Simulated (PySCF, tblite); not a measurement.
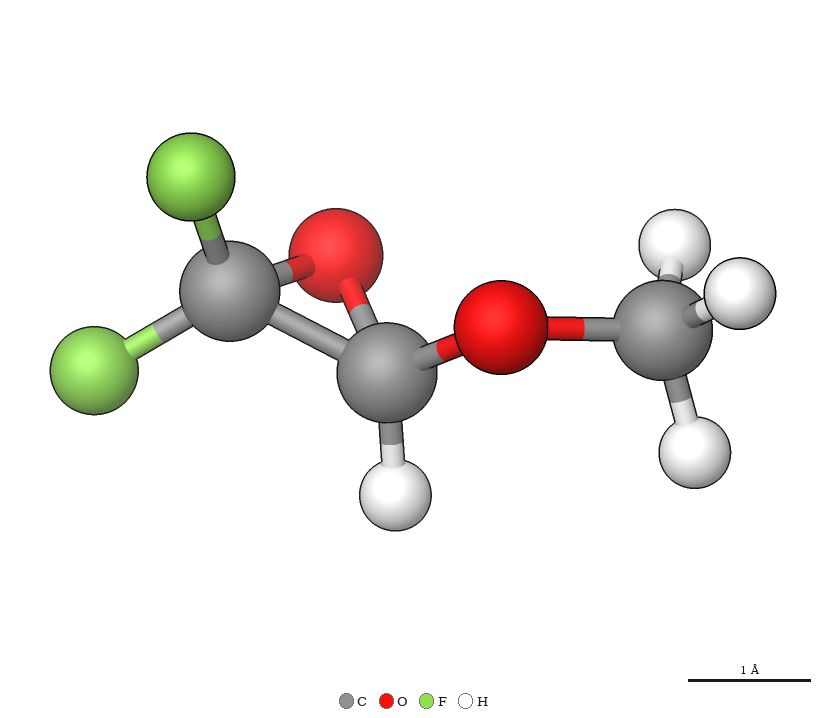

Every bond is drawn as one stick, whatever its order.

The geometry was computed by an optimisation with GFN2-xTB. A GFN2-xTB frequency run at this geometry shows a minimum.

> Which formula does it have?

C₃H₄F₂O₂, 11 atoms: 3 carbon, 4 hydrogen, 2 fluorine and 2 oxygen.

> How many bonds of each kind are drawn?

4 C–O, 4 C–H, 2 C–F, 1 C–C.

> Write the SMILES.

CO[C@@H]1OC1(F)F

> What is the point group of this geometry?

C1.

More results for the same structure follow; atom numbers are the same in all pictures, views and colours differ.

## Geometry

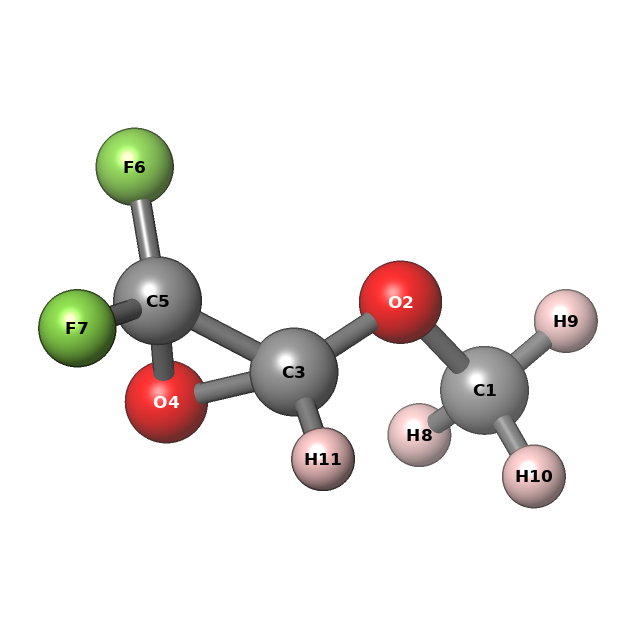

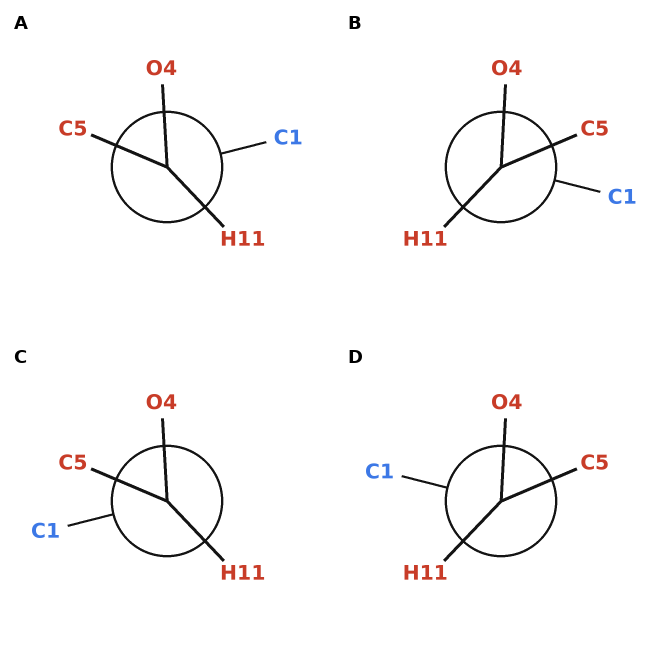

Depth is shown by fading: the farther an atom, the more it takes the colour of the background. Bonds that would overlap in a projection are set slightly apart. A GFN2-xTB frequency run at this geometry shows a minimum.

> Which Newman projection shows the view along C3–O2, with C3 in front?

D. The torsion angle O4–C3–O2–C1 is −79°, synclinal (gauche).

## Dipole moment

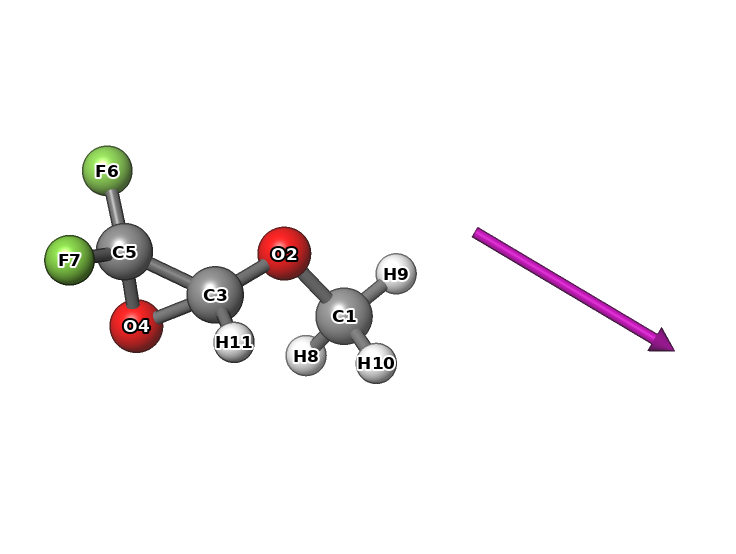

The arrow beside the molecule shows the direction of the dipole moment, from the negative to the positive end (its length means nothing). A GFN2-xTB frequency run at this geometry shows a minimum. Properties computed with PBE0/pcSseg-1, gas phase (PySCF 2.14.0).

> Estimate the dipole moment.

3.15 D; it points from the side of F6 to the side of H10 (the outermost atoms at the two ends).

## Spin–spin coupling

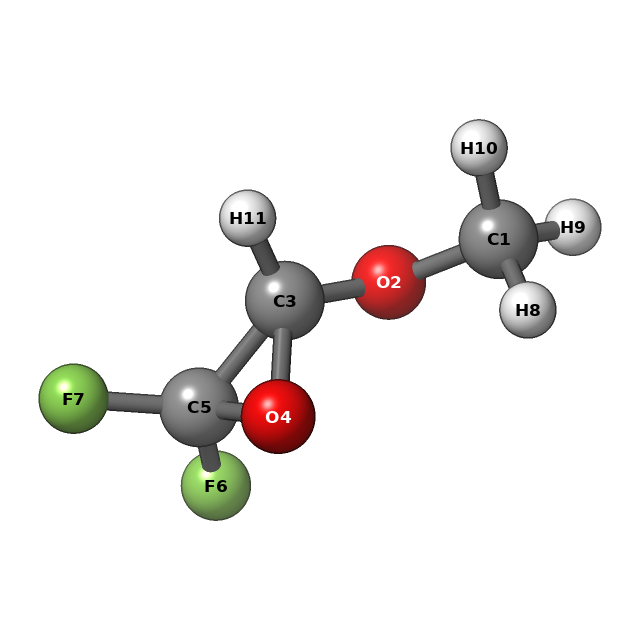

A GFN2-xTB frequency run at this geometry shows a minimum. Properties computed with B3LYP/pcJ-1 indirect spin-spin coupling, non-relativistic, gas phase (PySCF 2.14.0). Isotopes: 13C, 19F, 1H, 17O.

Give the spin–spin coupling constants of these pairs, with the number of bonds between them: C5/F6, C5/F7, C3/F6, O4/F6, F6/F7, O2/F7, F6/H11, F7/H11.

```tsv
pair	bonds apart	J (Hz)
C5, F6	1	−375.5
C5, F7	1	−367.5
C3, F6	2	22.9
O4, F6	2	−8.6
F6, F7	2	−21.1
O2, F7	3	−2.4
F6, H11	3	−4.4
F7, H11	3	−4.3
```

Density functionals are unreliable for couplings to fluorine, so those rows may be far off.

## NMR shielding

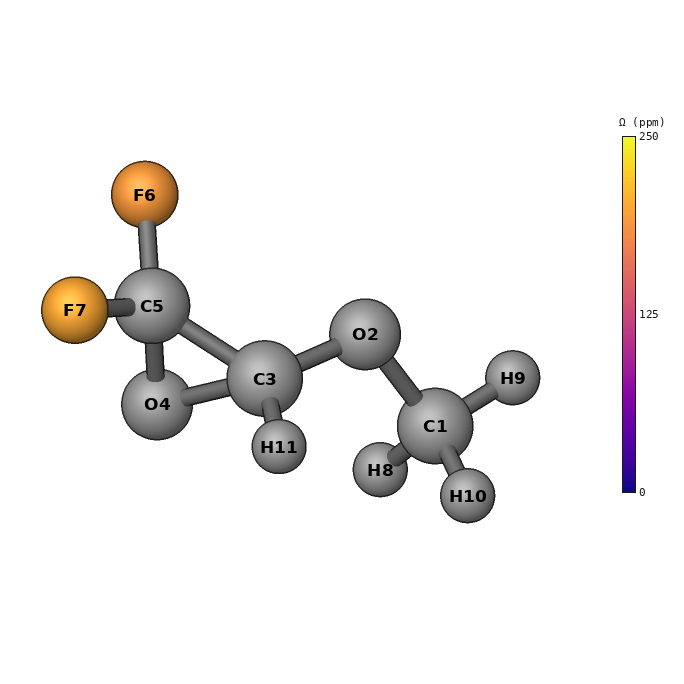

The F atoms are coloured by the span of their shielding tensor. A GFN2-xTB frequency run at this geometry shows a minimum. Method: GIAO PBE0/pcSseg-1 NMR shielding, non-relativistic, gas phase (PySCF 2.14.0). Principal shieldings σ11 ≤ σ22 ≤ σ33, span Ω = σ33 − σ11, skew κ = 3(σiso − σ22)/Ω.

Give the shielding tensors of the F atoms.

```json
{"atom": "F6", "σ11": "208.3", "σ22": "328.4", "σ33": "400.4", "σiso": "312.4", "Ω": "192.1", "κ": "−0.25"}
{"atom": "F7", "σ11": "187.1", "σ22": "312.4", "σ33": "388.7", "σiso": "296.1", "Ω": "201.6", "κ": "−0.24"}
```

Shieldings and span in ppm.

Wall-clock times with 11 atoms in the input: PBE0/pcSseg-1 NMR shielding in PySCF, 17 s; B3LYP/pcJ-1 indirect spin-spin coupling in PySCF, 38 s. They ran on one thread of Arm Neoverse V1. Each time covers all that its run computed. The hosts were shared with other jobs.
